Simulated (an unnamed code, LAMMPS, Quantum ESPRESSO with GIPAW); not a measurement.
# 27Al and 17O NMR of a model of aluminate glass

Which local units give which NMR lines? A small periodic model is made and every site computed. The system is an aluminate glass of 26 atoms, Al8Ba3O15.

## (1) Making the glass

A glass has no crystal structure to start from, so one is made by melting and cooling.

4 Al2O3 and 3 BaO are placed at random in a cube, melted at 3000 K and cooled at 20 K/ps under a pair potential with partial charges, then annealed from 600 K and put through a short minimisation. The parameters are a working set for making starting structures, not a validated force field for this composition.

glass.data

```
glass

26 atoms
3 atom types

0 7.2048 xlo xhi
0 7.2048 ylo yhi
0 7.2048 zlo zhi

Masses

1 26.982 # Al
2 137.327 # Ba
3 15.999 # O

Atoms # charge

1 1 1.8000 0.7792 2.2812 6.3049
2 1 1.8000 0.8323 0.5207 3.5590
3 1 1.8000 1.6977 2.8702 3.3613
4 1 1.8000 3.1587 4.4126 4.2602
5 1 1.8000 4.1496 0.5308 0.2000
6 1 1.8000 6.2129 3.8301 4.6017
7 1 1.8000 5.5174 5.2888 6.1697
8 1 1.8000 6.6313 2.6586 2.0724
9 2 1.2000 3.7374 1.9476 4.9537
10 2 1.2000 1.1964 6.6576 6.3245
11 2 1.2000 5.0202 6.1917 3.6493
12 3 -1.2000 2.0355 4.7052 7.0220
13 3 -1.2000 5.8206 6.8026 1.0934
14 3 -1.2000 1.4711 4.6727 2.5199
15 3 -1.2000 2.3349 2.0657 1.9056
16 3 -1.2000 5.9021 0.5364 3.3925
17 3 -1.2000 5.1126 3.4349 0.4878
18 3 -1.2000 0.8023 3.9357 0.9303
19 3 -1.2000 2.0430 0.3949 5.0877
20 3 -1.2000 0.1201 4.9519 6.8711
21 3 -1.2000 4.9678 3.5815 2.6689
22 3 -1.2000 5.7933 2.3136 5.6278
23 3 -1.2000 3.0463 5.6346 2.6824
24 3 -1.2000 2.3068 0.2273 0.2654
25 3 -1.2000 4.1372 0.0955 5.0753
26 3 -1.2000 1.2445 0.2253 1.7286
```

in.glass

```
units metal
atom_style charge
boundary p p p
read_data glass.data
pair_style hybrid/overlay coul/dsf 0.25 8.0 pedone 5.5
pair_coeff * * coul/dsf
pair_coeff 1 1 pedone 0 1 1 20 # Al-Al
pair_coeff 1 2 pedone 0 1 1 20 # Al-Ba
pair_coeff 1 3 pedone 0.361581 1.900442 2.164818 0.9 # Al-O
pair_coeff 2 2 pedone 0 1 1 20 # Ba-Ba
pair_coeff 2 3 pedone 0.065011 1.547596 3.39341 5 # Ba-O
pair_coeff 3 3 pedone 0.042395 1.379316 3.618701 22 # O-O
neigh_modify every 1 delay 0 check yes one 4000
minimize 1e-6 1e-6 300 3000
reset_timestep 0
timestep 0.001
velocity all create 3000 310 mom yes rot yes
thermo_style custom step temp pe press vol density
thermo 5000
fix 1 all nvt temp 3000 3000 0.1
run 20000
unfix 1
timestep 0.002
thermo 5625
dump 1 all custom 13500 quench.dump id type xs ys zs
dump_modify 1 sort id
fix 2 all nvt temp 3000 300 0.1
run 67500
unfix 2
undump 1
thermo 2500
fix 3 all npt temp 600 300 0.1 iso 1.0 1.0 1.0
run 15000
unfix 3
fix 4 all box/relax iso 0.0
minimize 1e-10 1e-8 2000 20000
write_dump all custom final.dump id type xs ys zs modify sort id
```

Run with:

```bash
lmp -in in.glass -log none -nocite
```

Numbers of over 12 decimals in the logs are rounded to 6 here.

What it wrote:

```text
LAMMPS
  orthogonal box = (0 0 0) to (7.2048 7.2048 7.2048)
  26 atoms
   Step          Temp          E_pair         E_mol          TotEng         Press
         0   0             -119.29622      0             -119.29622      509558.32
        68   0             -308.9735       0             -308.9735      -16323.368
Loop for 68 steps with 26 atoms
Minimization stats:
  Stopping criterion = energy tolerance
  Energy initial, next-to-last, final =
     -119.296215655341  -308.973335087031  -308.973497914247
   Step          Temp          PotEng         Press          Volume        Density
         0   3000          -308.9735       11363.843      373.99499      3.8531323
      5000   4171.0188     -298.44633      21759.548      373.99499      3.8531323
     10000   3145.6296     -300.38811      29938.286      373.99499      3.8531323
     15000   3620.6602     -299.91978      60725.558      373.99499      3.8531323
     20000   2466.1584     -298.6693       6972.6752      373.99499      3.8531323
Loop for 20000 steps with 26 atoms
   Step          Temp          PotEng         Press          Volume        Density
     20000   2466.1584     -298.6693       6972.6752      373.99499      3.8531323
     22500   2721.5143     -300.21949     -9206.4971      373.99499      3.8531323
     28125   3051.6867     -300.9427       9339.5571      373.99499      3.8531323
     33750   3065.6611     -300.44585      5076.3799      373.99499      3.8531323
     39375   2388.4923     -302.31455      15206.371      373.99499      3.8531323
     45000   1962.7644     -301.54685      22557.333      373.99499      3.8531323
     50625   1564.3422     -305.49944     -26320.983      373.99499      3.8531323
     56250   1316.2117     -302.92822     -14195.319      373.99499      3.8531323
     61875   1428.7133     -304.74872      13161.107      373.99499      3.8531323
     67500   932.68975     -307.04535     -18015.563      373.99499      3.8531323
     73125   896.64397     -307.96254     -21979.961      373.99499      3.8531323
     78750   709.06002     -308.30867     -35298.346      373.99499      3.8531323
     84375   409.39881     -308.46739     -11035.242      373.99499      3.8531323
     87500   289.4988      -309.16993     -29205.922      373.99499      3.8531323
Loop for 67500 steps with 26 atoms
   Step          Temp          PotEng         Press          Volume        Density
     87500   289.4988      -309.16993     -29205.922      373.99499      3.8531323
     90000   683.00373     -308.94976     -14262.13       360.39396      3.9985471
     92500   445.86645     -308.3591      -4677.3975      368.37264      3.9119415
     95000   441.53016     -308.69459      15054.259      356.89513      4.0377469
     97500   366.17966     -309.35387      13580.28       352.67969      4.0860085
    100000   313.95808     -309.23051     -1820.8104      359.99559      4.0029718
    102500   227.45327     -309.52441     -17470.816      358.17547      4.0233136
Loop for 15000 steps with 26 atoms
WARNING: Energy due to 1 extra global DOFs will be included in minimizer energies
   Step          Temp          PotEng         Press          Volume        Density
    102500   227.45327     -309.52441     -17470.816      358.17547      4.0233136
    102602   227.45327     -310.36332      4468.2143      352.71577      4.0855905
Loop for 102 steps with 26 atoms
Minimization stats:
  Stopping criterion = energy tolerance
  Energy initial, next-to-last, final =
     -309.524409109853  -310.363317818587  -310.363317840083
```

## (2) Relaxing the model

Shieldings move by ppm for hundredths of an ångström, so the atoms must first be relaxed by DFT. The volume is held at that of the quench.

This step: DFT, PBE, plane-wave PAW, default files, scalar-relativistic, relaxation (unnamed code).

input.yaml

```yaml
crystal:
  lattice:
    - [7.0654792623, 0.0, 0.0]
    - [0.0, 7.0654792623, 0.0]
    - [0.0, 0.0, 7.0654792623]
  atoms:
    - { symbol: Al, position: [0.61456, 0.933231, 0.677252] }
    - { symbol: Al, position: [0.368421, 0.407099, 0.131291] }
    - { symbol: Al, position: [0.018852, 0.605559, 0.326931] }
    - { symbol: Al, position: [0.296737, 0.960147, 0.414169] }
    - { symbol: Al, position: [0.964109, 0.191966, 0.532489] }
    - { symbol: Al, position: [0.286737, 0.234142, 0.772814] }
    - { symbol: Al, position: [0.635683, 0.773751, 0.127419] }
    - { symbol: Al, position: [0.384395, 0.569329, 0.531412] }
    - { symbol: Ba, position: [0.858513, 0.543937, 0.801428] }
    - { symbol: Ba, position: [0.756058, 0.184785, 0.173784] }
    - { symbol: Ba, position: [0.195459, 0.840679, 0.935837] }
    - { symbol: O, position: [0.273277, 0.468556, 0.719484] }
    - { symbol: O, position: [0.457221, 0.891448, 0.245514] }
    - { symbol: O, position: [0.568399, 0.707501, 0.591158] }
    - { symbol: O, position: [0.383752, 0.042907, 0.638005] }
    - { symbol: O, position: [0.757663, 0.072727, 0.550898] }
    - { symbol: O, position: [0.926166, 0.420564, 0.455216] }
    - { symbol: O, position: [0.6897, 0.893072, 0.907982] }
    - { symbol: O, position: [0.110494, 0.095832, 0.362307] }
    - { symbol: O, position: [0.191997, 0.728863, 0.462173] }
    - { symbol: O, position: [0.391892, 0.215119, 0.984702] }
    - { symbol: O, position: [0.423623, 0.395575, 0.36684] }
    - { symbol: O, position: [0.546103, 0.559308, 0.05108] }
    - { symbol: O, position: [0.050137, 0.171195, 0.76496] }
    - { symbol: O, position: [0.852386, 0.748629, 0.225087] }
    - { symbol: O, position: [0.143635, 0.512167, 0.13158] }
  symmetry: { detect: false }
kpoints:
  mp_grid: { grid: [2, 2, 2] }
scf:
  occupations: { method: fermi_dirac, width: 0.05 }
hamiltonian:
  xc: pbe
output:
  forces: true
  stress: true
relax:
  f_tol: 0.04
  max_steps: 100
  escape_saddle: false
```

Run with:

```bash
dft run input.yaml --threads 4 --pin off --max-ram 8192MiB --backend cpu --events-out ev --progress --plain --runs-dir out
```

What it wrote:

```text
Warning: output.stress: scf.convergence.dr2_threshold = 1e-7 eV (the SCF's general default) is looser than the 2.6e-9 eV advised for a printed stress (1e-10 eV for each atom of the cell: 26). What an SCF threshold leaves in a stress goes as its square root, and in the free energy as the threshold itself, and one threshold admits the most on a small cell: [figures from the program's tests cut] Every solve of this run  [...]
Engine: dft, aarch64-unknown-linux-gnu
Pseudopotentials: kind: paw
Pseudopotential: Al, paw, valence charge 3, recommended cutoff 420 eV (normal), Al.paw
Pseudopotential: Ba, paw, valence charge 10, recommended cutoff 420 eV (normal), Ba.paw
Pseudopotential: O, paw, valence charge 6, recommended cutoff 420 eV (normal), O.paw
Functional definition: PBE
  parameter kappa = 0.804
  parameter beta = 0.066725
  exchange = pbe_x(kappa = kappa, mu = beta*pi^2/3)
  correlation = pbe_c(beta = beta)
Crystal: 26 atoms, lattice volume = 352.716 Å³
Basis set: ecut = 420 eV, 6931 PW (Γ), exchange–correlation on 96×96×96 points (8 copies of the dense FFT grid, shifted against one another)
Bands: 98, of which v1, the nominal top of the filled ones, is band 72 counted from 1 (71 counted from 0)
Symmetry: 1 space group operations
k-points: 8
Non-local potential: Al, projectors of the file, l = 0: 2, l = 1: 2, l = 2: 1
Non-local potential: Ba, projectors of the file, l = 0: 3, l = 1: 2, l = 2: 2, l = 3: 2
Non-local potential: O, projectors of the file, l = 0: 2, l = 1: 2, l = 2: 1
PAW form: soft (Blöchl's): semilocal exchange-correlation on the pseudo side does not see the compensation charge
PAW one-centre angular grid: Al, 110 points (default); XC on 64 Gauss nodes
PAW one-centre angular grid: Ba, 194 points (default); XC on 64 Gauss nodes
PAW one-centre angular grid: O, 110 points (default); XC on 64 Gauss nodes
Initial density: superposition of atomic densities (neutral atoms: chi_scale 0, normalization atom), corrected by the library's trained network
Initial wavefunctions: pseudopotential atomic-orbital guess
Functional: x = pbe(κ = 0.804, μ = 0.219515), c = pbe(β = 0.066725)
SCF iter   1: F=—  HF=-30695.669889 eV  |F-HF|=—  |Δ(HF+E_count)|=         —  Δρ=1.80e-3  dr2=1.37e-2  ethr=1.77e-3  ⟨swp⟩=9.1  Hψ=4305  notcnv=0  defer=101
preconditioner: auto → Resta (q_TF=auto, 2.350 Å⁻¹)  ε∞=3.9  [insulator: Δε(μ)=3.183 eV  Ē_g=13.680 eV  σ=0.050 eV  W_gap=1.00  n_scr=80 (ndim 8)  ℏωp=23.2 eV  f_vac=0.024  D(μ)=0.00/eV (n_scr^D=0)  ε∞_Penn≈3.9]
SCF iter   2: F=—  HF=-30695.674650 eV  |F-HF|=—  |Δ(HF+E_count)|=   4.76e-3  Δρ=1.07e-3  dr2=3.70e-3  ethr=9.48e-6  ⟨swp⟩=2.6  Hψ=1370  notcnv=0  defer=120
SCF iter   3: F=—  HF=-30695.675752 eV  |F-HF|=—  |Δ(HF+E_count)|=   1.10e-3  Δρ=4.99e-4  dr2=9.71e-4  ethr=2.57e-6  ⟨swp⟩=2.1  Hψ=1022  notcnv=0  defer=120
SCF iter   4: F=—  HF=-30695.676042 eV  |F-HF|=—  |Δ(HF+E_count)|=   2.90e-4  Δρ=1.23e-4  dr2=6.57e-5  ethr=6.75e-7  ⟨swp⟩=2.0  Hψ=1058  notcnv=0  defer=120
iter 5 did not close the SCF: its close was put off for the readings that it lacked (scf_convergence_deferred on its scf_iter line)
SCF iter   5: F=-30695.676068 eV  HF=-30695.676066 eV  |F-HF|=1.84e-6  |Δ(HF+E_count)|=   2.43e-5  Δρ=5.35e-5  dr2=9.96e-6  ethr=4.56e-8  ⟨swp⟩=2.0  Hψ=995  notcnv=0  defer=120
SCF iter   6: F=-30695.676069 eV  HF=-30695.676072 eV  |F-HF|=3.19e-6  |Δ(HF+E_count)|=   5.66e-6  Δρ=4.20e-5  dr2=4.80e-6  ethr=6.92e-9  ⟨swp⟩=2.0  Hψ=2400  notcnv=0
SCF 1 converged in 6 iterations: F = -30695.676069 eV  dr2 = 4.80e-6
[...]
relax step   1: F+E_penalty+E_count = -30695.67606892 eV  Δ(F+E_penalty+E_count) = +0.000e0 eV  max|allowed force component| = 1.572e0 eV/Å  Δτ_max = 0.0000 Å  (6 SCF iters, dr2 threshold 4.00e-5 eV, accepted)
[...]
relax step   8: F+E_penalty+E_count = -30697.30963199 eV  Δ(F+E_penalty+E_count) = +1.771e-2 eV  max|allowed force component| = 4.354e-1 eV/Å  Δτ_max = 0.1735 Å  (7 SCF iters, dr2 threshold 7.51e-6 eV, rejected (line search))
[...]
relax step  10: F+E_penalty+E_count = -30697.33903999 eV  Δ(F+E_penalty+E_count) = -1.384e-3 eV  max|allowed force component| = 1.200e-2 eV/Å  Δτ_max = 0.0122 Å  (7 SCF iters, accepted)
SCF converged after 7 iterations
Free energy (F): -30697.339040 eV
Harris-Foulkes:  -30697.339040 eV  (|F-HF|=2.58e-9)
Internal energy: -30697.339040 eV  (E = F + TS)
E sigma→0 (E₀):  -30697.339040 eV
Fermi energy:    7.776274 eV
--- Per-component energies (eV) ---
  E_band       = -220.016511
  E_kinetic    = 3390.192271
  E_local      = -7004.403325  (includes V_loc(G=0)·N_el)
  E_nonlocal   = 973.318539
  E_hartree    = 2593.509143
  E_xc         = -1953.355980
  E_vxc        = -2082.301300  (∫ρ·V_xc dr)
  E_paw        = -21798.498469  (= ΣΔE_a)
  E_vpaw       = -683.875078  (= ΣTr[D̂ρ^β])
  E_aug_tail   = 0.037595  (compensation charges beyond the density's cutoff)
  E_ewald      = -6898.138815
  E_smearing   = -0.000000  (= −TS)
  E_closure    = -0.000000  (closes the sum)
  Σ components = -30697.339040   (vs F -30697.339040, Δ=0.00e0)
--- Forces (eV/Å), atoms counted from 1 ---
  atom   1  Al     0.00906291     0.00032772    -0.00102909
  atom   2  Al    -0.00768787     0.00411994    -0.00025057
  atom   3  Al    -0.00203646     0.00081788    -0.00008223
  atom   4  Al    -0.00586245     0.00038511    -0.00137363
  atom   5  Al     0.00242425    -0.00076481     0.00087982
  atom   6  Al    -0.00493513    -0.00893342    -0.00398757
  atom   7  Al     0.00563794     0.00756997     0.00269406
  atom   8  Al    -0.01112556     0.00747686    -0.00506345
  atom   9  Ba     0.00911005    -0.00197877    -0.00340071
  atom  10  Ba    -0.00427250    -0.00365861     0.00368512
  atom  11  Ba    -0.00745475    -0.00891392     0.00132891
  atom  12  O      0.00645809     0.00098275    -0.00672390
  atom  13  O      0.00805915     0.00293382    -0.00460190
  atom  14  O     -0.00366250     0.00036203     0.00079220
[...]
atom  22  O      0.00130739     0.00040110     0.00613729
  atom  23  O     -0.00125599    -0.00385113     0.00129129
  atom  24  O      0.01035313     0.00579071    -0.00060736
  atom  25  O      0.00266458    -0.00025125     0.00013440
  atom  26  O     -0.00120558     0.00140218    -0.00172111
  max |Σ_I F_I| component: 1.09e-4 eV/Å
--- Stress (GPa, compression-positive) ---
        5.130823       1.028070       0.900653
        1.028089       8.992407      -2.190660
        0.900645      -2.190668       5.860828
  P = ⅓ Tr σ = 6.6614 GPa (66.614 kbar)
--- Relaxed structure (10 steps of the walk, 9 accepted, 0 SCFs on fresh bases) ---
  F+E_penalty+E_count = -30697.33903999 eV   max|allowed force component| = 1.200e-2 eV/Å
  atoms:
    - { symbol: Al, position: [0.624085, 0.924922, 0.683077] }
    - { symbol: Al, position: [0.355750, 0.437694, 0.102394] }
    - { symbol: Al, position: [0.019673, 0.598949, 0.317164] }
    - { symbol: Al, position: [0.301784, 0.937286, 0.425529] }
    - { symbol: Al, position: [0.971462, 0.176546, 0.522885] }
    - { symbol: Al, position: [0.296934, 0.229795, 0.769659] }
    - { symbol: Al, position: [0.640407, 0.762934, 0.121082] }
    - { symbol: Al, position: [0.399954, 0.561724, 0.529667] }
    - { symbol: Ba, position: [0.870982, 0.526613, 0.786896] }
    - { symbol: Ba, position: [0.688902, 0.195327, 0.198714] }
    - { symbol: Ba, position: [0.124088, 0.919178, 1.013213] }
    - { symbol: O, position: [0.313274, 0.467472, 0.736684] }
    - { symbol: O, position: [0.458060, 0.888196, 0.238471] }
    - { symbol: O, position: [0.598796, 0.697375, 0.589303] }
    - { symbol: O, position: [0.388162, 0.023944, 0.649953] }
    - { symbol: O, position: [0.746897, 0.082602, 0.542596] }
    - { symbol: O, position: [0.923915, 0.409230, 0.441450] }
    - { symbol: O, position: [0.711438, 0.902405, 0.916289] }
    - { symbol: O, position: [0.115011, 0.077133, 0.349459] }
    - { symbol: O, position: [0.194214, 0.711751, 0.469405] }
    - { symbol: O, position: [0.366300, 0.205722, 1.004883] }
    - { symbol: O, position: [0.416072, 0.399196, 0.345802] }
    - { symbol: O, position: [0.579796, 0.538906, 0.035003] }
    - { symbol: O, position: [0.051173, 0.181076, 0.758333] }
    - { symbol: O, position: [0.857668, 0.766357, 0.237111] }
    - { symbol: O, position: [0.131173, 0.545753, 0.096791] }
```

The job ended after 37 s (4 threads of Arm Neoverse V1, shared host; peak memory 1.1 GiB; 2.4 min of CPU time).

The steps of the relaxation:

```csv
step,energy less that of the first step (eV),largest force component (eV/Å)
1,0.0000,1.5716
2,-0.8358,1.0812
3,-1.2345,0.5768
4,-1.4354,0.2020
5,-1.5187,0.1990
6,-1.5890,0.1670
7,-1.6513,0.1203
8,-1.6336,0.4354
9,-1.6616,0.0557
10,-1.6630,0.0120
```

Relaxation step 8 was tried and not accepted.

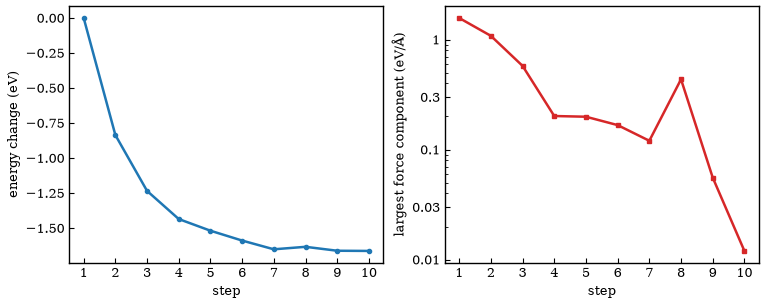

Energy and largest force along the relaxation.

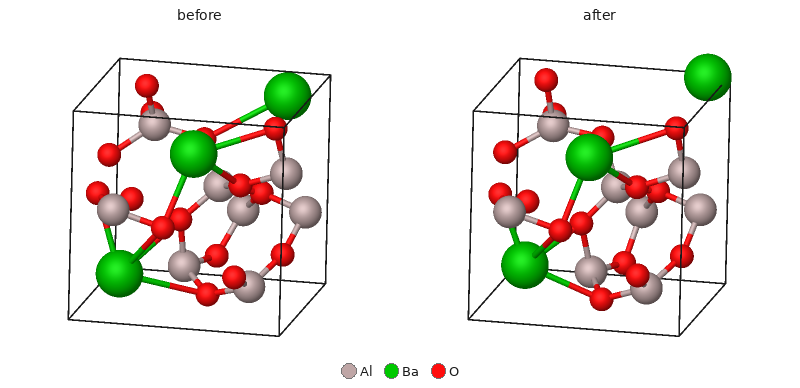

The structure before and after the relaxation, drawn at the same scale. Bonds to atoms that aren't drawn are left out.

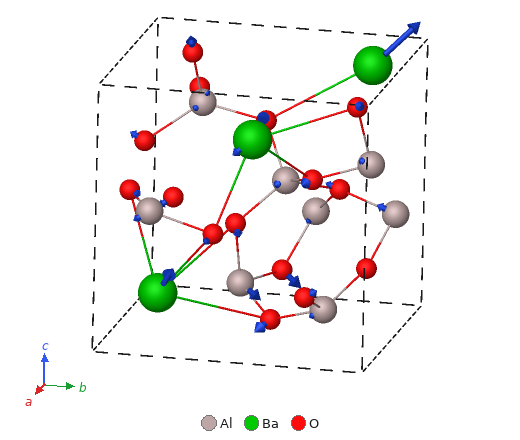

Displacements in the relaxation, exaggerated; the longest in the cell stands for 0.93 Å. Bonds to atoms that aren't drawn are left out.

The atoms that moved most (Å):

```csv
atom,dx,dy,dz,length
Ba11,-0.504,0.555,0.547,0.928
Ba10,-0.474,0.074,0.176,0.512
O26,-0.088,0.237,-0.246,0.353
Al2,-0.090,0.216,-0.204,0.311
O12,0.283,-0.008,0.122,0.308
O23,0.238,-0.144,-0.114,0.301
O21,-0.181,-0.066,0.143,0.240
O14,0.215,-0.072,-0.013,0.227
```

Final coordinates:

```cif
data_structure
_symmetry_space_group_name_H-M 'P 1'
_symmetry_Int_Tables_number 1
_cell_length_a 7.0655
_cell_length_b 7.0655
_cell_length_c 7.0655
_cell_angle_alpha 90.000
_cell_angle_beta 90.000
_cell_angle_gamma 90.000
_cell_volume 352.72
loop_
_atom_site_label
_atom_site_type_symbol
_atom_site_fract_x
_atom_site_fract_y
_atom_site_fract_z
_atom_site_occupancy
Al1 Al 0.62408 0.92492 0.68308 1
Al2 Al 0.35575 0.43769 0.10239 1
Al3 Al 0.01967 0.59895 0.31716 1
Al4 Al 0.30178 0.93729 0.42553 1
Al5 Al 0.97146 0.17655 0.52289 1
Al6 Al 0.29693 0.22980 0.76966 1
Al7 Al 0.64041 0.76293 0.12108 1
Al8 Al 0.39995 0.56172 0.52967 1
Ba9 Ba 0.87098 0.52661 0.78690 1
Ba10 Ba 0.68890 0.19533 0.19871 1
Ba11 Ba 0.12409 0.91918 0.01321 1
O12 O 0.31327 0.46747 0.73668 1
O13 O 0.45806 0.88820 0.23847 1
O14 O 0.59880 0.69737 0.58930 1
O15 O 0.38816 0.02394 0.64995 1
O16 O 0.74690 0.08260 0.54260 1
O17 O 0.92391 0.40923 0.44145 1
O18 O 0.71144 0.90241 0.91629 1
O19 O 0.11501 0.07713 0.34946 1
O20 O 0.19421 0.71175 0.46941 1
O21 O 0.36630 0.20572 0.00488 1
O22 O 0.41607 0.39920 0.34580 1
O23 O 0.57980 0.53891 0.03500 1
O24 O 0.05117 0.18108 0.75833 1
O25 O 0.85767 0.76636 0.23711 1
O26 O 0.13117 0.54575 0.09679 1
```

[end of part 1 of 3]

[Banner, clock, file and message-heading lines were taken out of the pw.x and gipaw.x logs.]

[Logs are printed without paths, hosts, clocks, repeated set-up lines and the standing remarks that a program may print on its own settings, such as how far it seeks lower states.]

[Hosts, paths, dates, database ids (printed as entryN), source tags and the programs' standing remarks are cut or masked in the printed files.]

[Where a shifted k mesh is named, it is that of the shielding runs; field gradients and relaxations by the unnamed code can have run on the unshifted mesh.]

[This study's Quantum ESPRESSO runs used a patched development version (8.0dev).]
